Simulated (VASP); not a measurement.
# NO on Al(100): which site?, part 2 of 8

Aim: adsorption energies of NO on the high-symmetry sites of Al(100), at a coverage of 1/4.

VASP 6.6.1, plane waves and PAW; the level of theory is named at each step.

So far. Step 3 (The bulk reference, job self-consistent run, k-mesh …): The run ends at a pressure of -0.03 GPa.

## Step 4: Surface relaxation

Level of this step: PBE; plane waves and PAW (Al) (VASP).

System of this step: Al(100). The cell holds 16 atoms: 16 Al. Cell: a = 5.713 Å, b = 5.713 Å, c = 21.060 Å, α = 90.0°, β = 90.0°, γ = 90.0°. It derives from Al. 4 layers of fcc Al, cut at this functional's lattice. Vacuum lies along c.

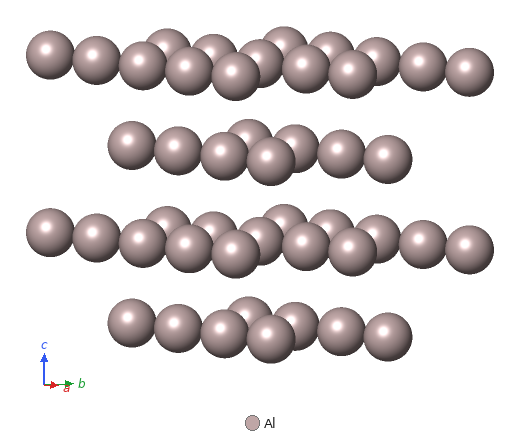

The cell of this step (aluminium light grey). 2×1×1 cells are drawn. Some periodic images of atoms are drawn too.

The free atoms relax, while those held by selective dynamics keep their cut positions.

INCAR reads:

```
SYSTEM = Al
PREC = Normal
ENCUT = 440
EDIFF = 1E-05
NELM = 120
ISMEAR = 1
SIGMA = 0.15
LREAL = Auto
ALGO = Fast
GGA = PE
NBANDS = 40
LORBIT = 11
LWAVE = .FALSE.
LCHARG = .FALSE.
KPAR = 2
NCORE = 2
LASPH = .TRUE.
IBRION = 2
NSW = 40
ISIF = 2
EDIFFG = -0.03
POTIM = 0.4
MAXMIX = 40
IDIPOL = 3
LDIPOL = .TRUE.
DIPOL = 0.5 0.5 0.5
```

POSCAR reads:

```
Al
1.0
    5.7133105993      0.0000000000      0.0000000000
    0.0000000000      5.7133105993      0.0000000000
    0.0000000000      0.0000000000     21.0598810017
Al
16
Selective dynamics
Direct
    0.2500000000      0.2500000000      0.3561273700  F F F
    0.7500000000      0.2500000000      0.3561273700  F F F
    0.2500000000      0.7500000000      0.3561273700  F F F
    0.7500000000      0.7500000000      0.3561273700  F F F
    0.0000000000      0.0000000000      0.4520424600  F F F
    0.5000000000      0.0000000000      0.4520424600  F F F
    0.0000000000      0.5000000000      0.4520424600  F F F
    0.5000000000      0.5000000000      0.4520424600  F F F
    0.2500000000      0.2500000000      0.5479575400  T T T
    0.7500000000      0.2500000000      0.5479575400  T T T
    0.2500000000      0.7500000000      0.5479575400  T T T
    0.7500000000      0.7500000000      0.5479575400  T T T
    0.0000000000      0.0000000000      0.6438726300  T T T
    0.5000000000      0.0000000000      0.6438726300  T T T
    0.0000000000      0.5000000000      0.6438726300  T T T
    0.5000000000      0.5000000000      0.6438726300  T T T
```

KPOINTS reads:

```
Automatic mesh
0
Gamma
4 4 1
0 0 0
```

PAW data sets: Al (PBE family, release 64).

Launch:

```console
> mpirun -np 4 vasp_std
```

The program printed:

```text
[banner, memory and clock lines left out]
running    4 mpi-ranks, on    1 nodes
 distrk:  each k-point on    2 cores,    2 groups
 distr:  one band on    2 cores,    1 groups

 POSCAR found type information on POSCAR Al
 POSCAR found :  1 types and      16 ions
 LDA part: xc-table for (Slater+PW92), standard interpolation
 POSCAR, INCAR and KPOINTS ok, starting setup
 FFT: planning ... GRIDC
 FFT: planning ... GRID_SOFT
 FFT: planning ... GRID
 WAVECAR not read
 entering main loop
       N       E                     dE             d eps       ncg     rms          rms(c)
DAV:   1     0.133318539143E+03    0.13332E+03   -0.13149E+04   480   0.753E+02
DAV:   2    -0.478447328978E+02   -0.18116E+03   -0.16913E+03   632   0.139E+02
DAV:   3    -0.580773245076E+02   -0.10233E+02   -0.98223E+01   616   0.313E+01
DAV:   4    -0.585098790666E+02   -0.43255E+00   -0.43105E+00   744   0.769E+00
DAV:   5    -0.585325440211E+02   -0.22665E-01   -0.22661E-01   736   0.169E+00    0.566E+00
RMM:   6    -0.562760025105E+02    0.22565E+01   -0.40374E+00   487   0.222E+00    0.308E+00
RMM:   7    -0.559966468944E+02    0.27936E+00   -0.77767E-01   492   0.187E+00    0.139E+00
RMM:   8    -0.559272510870E+02    0.69396E-01   -0.35118E-01   506   0.132E+00    0.420E-01
RMM:   9    -0.559343205777E+02   -0.70695E-02   -0.68136E-02   548   0.658E-01    0.283E-01
RMM:  10    -0.559275511524E+02    0.67694E-02   -0.60689E-03   539   0.291E-01    0.200E-01
RMM:  11    -0.559272062932E+02    0.34486E-03   -0.16733E-03   523   0.161E-01    0.101E-01
RMM:  12    -0.559277122595E+02   -0.50597E-03   -0.53536E-03   520   0.145E-01    0.407E-02
RMM:  13    -0.559282245979E+02   -0.51234E-03   -0.47121E-04   505   0.738E-02    0.253E-02
RMM:  14    -0.559287519055E+02   -0.52731E-03   -0.39694E-04   484   0.557E-02    0.160E-02
RMM:  15    -0.559288690388E+02   -0.11713E-03   -0.12674E-04   409   0.333E-02    0.923E-03
RMM:  16    -0.559292516130E+02   -0.38257E-03   -0.13652E-04   457   0.287E-02    0.102E-02
RMM:  17    -0.559293039911E+02   -0.52378E-04   -0.34295E-05   390   0.182E-02    0.610E-03
RMM:  18    -0.559296346537E+02   -0.33066E-03   -0.50299E-05   379   0.158E-02    0.399E-03
RMM:  19    -0.559297342554E+02   -0.99602E-04   -0.18151E-05   337   0.100E-02    0.190E-03
RMM:  20    -0.559297449345E+02   -0.10679E-04   -0.20758E-06   275   0.622E-03    0.990E-04
RMM:  21    -0.559297493479E+02   -0.44133E-05   -0.79607E-07   219   0.471E-03
   1 F= -.55929749E+02 E0= -.55923473E+02  d E =-.559297E+02
 curvature:   0.00 expect dE= 0.000E+00 dE for cont linesearch  0.000E+00
 trial: gam= 0.00000 g(F)=  0.233E-01 g(S)=  0.000E+00 ort = 0.000E+00 (trialstep = 0.100E+01)
 search vector abs. value=  0.233E-01
 bond charge predicted
       N       E                     dE             d eps       ncg     rms          rms(c)
DAV:   1    -0.559509830059E+02   -0.21238E-01   -0.10809E-01   560   0.128E+00    0.146E-01
RMM:   2    -0.559508392961E+02    0.14371E-03   -0.10117E-02   508   0.351E-01    0.261E-01
RMM:   3    -0.559502032302E+02    0.63607E-03   -0.44335E-03   503   0.186E-01    0.831E-02
RMM:   4    -0.559506619705E+02   -0.45874E-03   -0.14450E-03   509   0.115E-01    0.525E-02
RMM:   5    -0.559506740565E+02   -0.12086E-04   -0.20354E-04   555   0.571E-02    0.443E-02
RMM:   6    -0.559506123711E+02    0.61685E-04   -0.66080E-05   432   0.297E-02    0.708E-02
RMM:   7    -0.559505610278E+02    0.51343E-04   -0.25226E-04   488   0.354E-02    0.272E-02
RMM:   8    -0.559506105992E+02   -0.49571E-04   -0.40756E-05   411   0.200E-02    0.291E-02
RMM:   9    -0.559506081673E+02    0.24320E-05   -0.10735E-05   296   0.128E-02
   2 F= -.55950608E+02 E0= -.55944307E+02  d E =-.208588E-01
[...]
3 F= -.55973084E+02 E0= -.55967010E+02  d E =-.433350E-01
[...]
4 F= -.55963006E+02 E0= -.55958141E+02  d E =-.332562E-01
[...]
5 F= -.55977434E+02 E0= -.55971707E+02  d E =-.476843E-01
[...]
6 F= -.55977456E+02 E0= -.55971708E+02  d E =-.477065E-01
[...]
7 F= -.55979784E+02 E0= -.55974251E+02  d E =-.232783E-02
[...]
8 F= -.55984539E+02 E0= -.55979778E+02  d E =-.708304E-02
 curvature:  -4.59 expect dE=-0.210E-02 dE for cont linesearch -0.200E-02
 ZBRENT: increasing intervall
 opt :  16.0223  next Energy=   -55.987587 (dE=-0.101E-01)
 bond charge predicted
       N       E                     dE             d eps       ncg     rms          rms(c)
DAV:   1    -0.559858476667E+02   -0.13161E-02   -0.46118E-01   480   0.280E+00    0.199E-01
RMM:   2    -0.559867827297E+02   -0.93506E-03   -0.17904E-02   500   0.585E-01    0.179E-01
RMM:   3    -0.559873861572E+02   -0.60343E-03   -0.59769E-03   597   0.325E-01    0.148E-01
RMM:   4    -0.559874887685E+02   -0.10261E-03   -0.84093E-04   612   0.124E-01    0.883E-02
RMM:   5    -0.559875051050E+02   -0.16336E-04   -0.13163E-04   454   0.430E-02    0.107E-01
RMM:   6    -0.559875077945E+02   -0.26894E-05   -0.19324E-05   353   0.200E-02
   9 F= -.55987508E+02 E0= -.55984565E+02  d E =-.100520E-01
 curvature:  -6.98 expect dE=-0.228E-03 dE for cont linesearch -0.222E-03
 trial: gam= 0.00000 g(F)=  0.326E-04 g(S)=  0.000E+00 ort =-0.233E-03 (trialstep = 0.449E+01)
 search vector abs. value=  0.326E-04
 reached required accuracy - stopping structural energy minimisation
```

The job ended after 1.7 min (4 MPI ranks of Intel Xeon Platinum 8259CL at 2.50GHz (Skylake/Cascade Lake), shared host; peak memory 1 GiB).

Parts of OUTCAR (step 4):

```text
  LATTYP: Found a simple tetragonal cell.
 ALAT       =     5.7133105993
 C/A-ratio  =     3.6861081917

 Subroutine GETGRP returns: Found 16 space group operations
 (whereof  8 operations were pure point group operations)

The static configuration has the point symmetry C_4v.
 The point group associated with its full space group is D_4h.

 Found      6 irreducible k-points:

   k-points           NKPTS =      6   k-points in BZ     NKDIM =      6   number of bands    NBANDS=     40

   dimension x,y,z NGX =    30 NGY =   30 NGZ =  108
   dimension x,y,z NGXF=    60 NGYF=   60 NGZF=  216

   ENCUT  =  440.0 eV  32.34 Ry    5.69 a.u.   9.77  9.77 36.02*2*pi/ulx,y,z

   NELECT =      48.0000    total number of electrons

 dipolmoment           0.000000      0.000000     -0.002436 electrons x Angstroem

 E-fermi :   0.5741

 k-point     1 :       0.0000    0.0000    0.0000
  band No.  band energies     occupation
    ...
     23      -0.6062      2.00000
     24       0.5946      0.77092
     25       0.5946      0.77092
     26       0.6099      0.60865
     27       0.6099      0.60865
     28       0.8612     -0.02087
     29       0.8974     -0.00936
     30       1.3124     -0.00000
     31       1.3124     -0.00000
     32       2.0623     -0.00000
    ...

 k-point     2 :       0.2500    0.0000    0.0000
  band No.  band energies     occupation
    ...
     20      -1.3071      2.00000
     21      -1.1478      2.00000
     22       0.0873      2.00004
     23       0.1018      2.00008
     24       0.2268      2.00508
     25       0.8559     -0.02320
     26       0.8713     -0.01698
     27       0.9214     -0.00507
     28       1.1701     -0.00000
     29       1.2002     -0.00000
    ...

  Total       -4.5925162     -4.5925162      1.0668807      0.0000000      0.0000000     -0.0000000
  in kB      -10.7035957    -10.7035957      2.4865367      0.0000000      0.0000000     -0.0000000
  external PRESSURE =      -6.3068849 kB  Pullay stress =       0.0000000 kB

  energy-cutoff  :      440.00
  volume of cell :      687.43
      direct lattice vectors                 reciprocal lattice vectors
     5.713310599  0.000000000  0.000000000     0.175029868  0.000000000  0.000000000
     0.000000000  5.713310599  0.000000000     0.000000000  0.175029868  0.000000000
     0.000000000  0.000000000 21.059881002     0.000000000  0.000000000  0.047483649

 POSITION                                       TOTAL-FORCE (eV/Angst)
 -----------------------------------------------------------------------------------
      1.42833      1.42833      7.50000         0.000000      0.000000     -0.095526
      4.28498      1.42833      7.50000         0.000000      0.000000     -0.095526
      1.42833      4.28498      7.50000         0.000000      0.000000     -0.095526
      4.28498      4.28498      7.50000         0.000000      0.000000     -0.095526
      0.00000      0.00000      9.51996         0.000000      0.000000      0.075138
      2.85666      0.00000      9.51996         0.000000      0.000000      0.075138
      0.00000      2.85666      9.51996         0.000000      0.000000      0.075138
      2.85666      2.85666      9.51996         0.000000      0.000000      0.075138
      1.42833      1.42833     11.45039        -0.000000     -0.000000      0.008887
      4.28498      1.42833     11.45039         0.000000     -0.000000      0.008887
      1.42833      4.28498     11.45039         0.000000      0.000000      0.008887
      4.28498      4.28498     11.45039         0.000000     -0.000000      0.008887
      0.00000      5.71331     13.51753        -0.000000     -0.000000      0.011501
      2.85666      5.71331     13.51753        -0.000000     -0.000000      0.011501
      0.00000      2.85666     13.51753        -0.000000     -0.000000      0.011501
      2.85666      2.85666     13.51753        -0.000000     -0.000000      0.011501
 -----------------------------------------------------------------------------------
    total drift:                               -0.000000     -0.000000      0.014787

  FREE ENERGIE OF THE ION-ELECTRON SYSTEM (eV)
  ---------------------------------------------------
  free  energy   TOTEN  =       -55.9875077945 eV

  energy  without entropy=      -55.9786780675  energy(sigma->0) =      -55.98456455

 vacuum level on the upper side and lower side of the slab         4.686         4.727

 total charge
# of ion       s       p       d       tot
------------------------------------------
    1        0.469   0.295   0.000   0.764
    2        0.469   0.295   0.000   0.764
    3        0.469   0.295   0.000   0.764
    4        0.469   0.295   0.000   0.764
    5        0.425   0.349   0.000   0.775
    6        0.425   0.349   0.000   0.775
    7        0.425   0.349   0.000   0.775
    8        0.425   0.349   0.000   0.775
    9        0.426   0.346   0.000   0.772
   10        0.426   0.346   0.000   0.772
   11        0.426   0.346   0.000   0.772
   12        0.426   0.346   0.000   0.772
   13        0.470   0.291   0.000   0.761
   14        0.470   0.291   0.000   0.761
   15        0.470   0.291   0.000   0.761
   16        0.470   0.291   0.000   0.761
--------------------------------------------------
tot          7.160   5.125   0.000  12.285

[... 1 part as in an earlier step ...]

[... 7 further parts left out ...]
```

The run keeps the 8 symmetry operations of its start, so it cannot find a distortion of lower symmetry.

Relaxation path:

```csv
step,energy less that of the first step (eV),largest force (eV/Å)
1,0.0000,0.3772
2,-0.0209,0.2954
3,-0.0433,0.1313
4,-0.0333,0.1814
5,-0.0477,0.1020
6,-0.0477,0.0978
7,-0.0500,0.0890
8,-0.0548,0.0522
9,-0.0578,0.0115
```

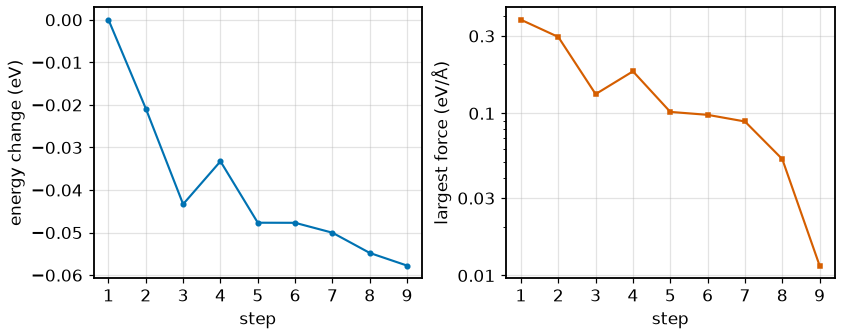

Energy and largest force along the relaxation.

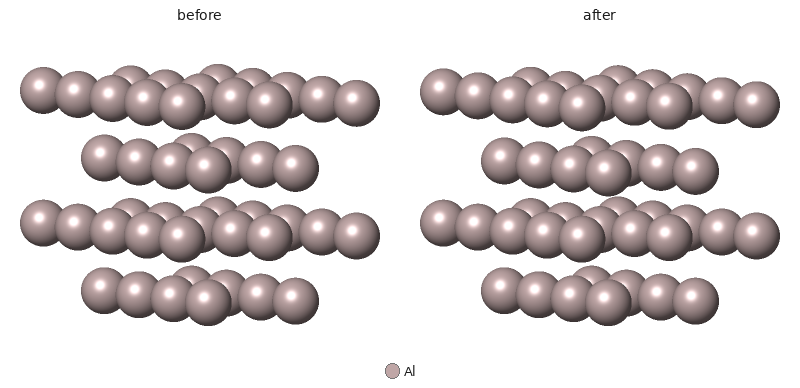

The structure before and after the relaxation, drawn at the same scale.

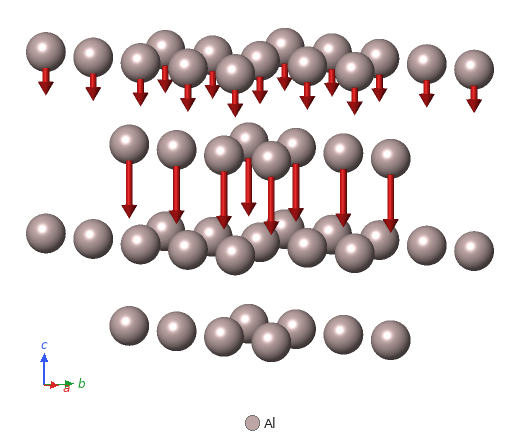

Displacements in the relaxation, exaggerated; the longest in the cell stands for 0.09 Å. 2×1×1 cells are drawn. Some periodic images of atoms are drawn too.

The atoms that moved most (Å):

```csv
atom,dx,dy,dz,length
Al12,0.000,0.000,-0.090,0.090
Al11,0.000,0.000,-0.090,0.090
Al10,0.000,0.000,-0.090,0.090
Al9,0.000,0.000,-0.090,0.090
Al16,0.000,0.000,-0.042,0.042
Al15,0.000,0.000,-0.042,0.042
Al14,0.000,0.000,-0.042,0.042
Al13,0.000,0.000,-0.042,0.042
```

The relaxed structure:

```
Al
1.0
     5.71331    0.00000    0.00000
     0.00000    5.71331    0.00000
     0.00000    0.00000   21.05988
Al
16
Cartesian
  1.4283 1.4283 7.5000
  4.2850 1.4283 7.5000
  1.4283 4.2850 7.5000
  4.2850 4.2850 7.5000
  0.0000 0.0000 9.5200
  2.8567 0.0000 9.5200
  0.0000 2.8567 9.5200
  2.8567 2.8567 9.5200
  1.4283 1.4283 11.4504
  4.2850 1.4283 11.4504
  1.4283 4.2850 11.4504
  4.2850 4.2850 11.4504
  0.0000 0.0000 13.5175
  2.8567 0.0000 13.5175
  0.0000 2.8567 13.5175
  2.8567 2.8567 13.5175
```

This step gave:

```yaml
electronic_cycles: 66
electrons: 48
free_energy_toten: -55.9875 eV
energy_at_zero_smearing: -55.9846 eV
fermi_energy: 0.5741 eV
dipole_moment: 0, 0, -0.002436 e·Å
```

The run ended after 9 ionic steps, 0.058 eV below its first step, once the forces on the free atoms met EDIFFG = -0.03.

[end of part 2 of 8]

[Lines on the potential files, build, host, timing and source positions are cut from VASP's logs without a mark.]

[Logs are printed without paths, hosts, clocks, repeated set-up lines and the standing remarks that a program may print on its own settings, such as how far it seeks lower states.]

[Hosts, paths, dates, database ids (printed as entryN), source tags and the programs' standing remarks are cut or masked in the printed files.]

[Runs that stopped without an error message from VASP are left out.]

[In band tables of VASP the shares of atoms and orbitals are scaled to a sum of 1 inside the atoms' spheres.]
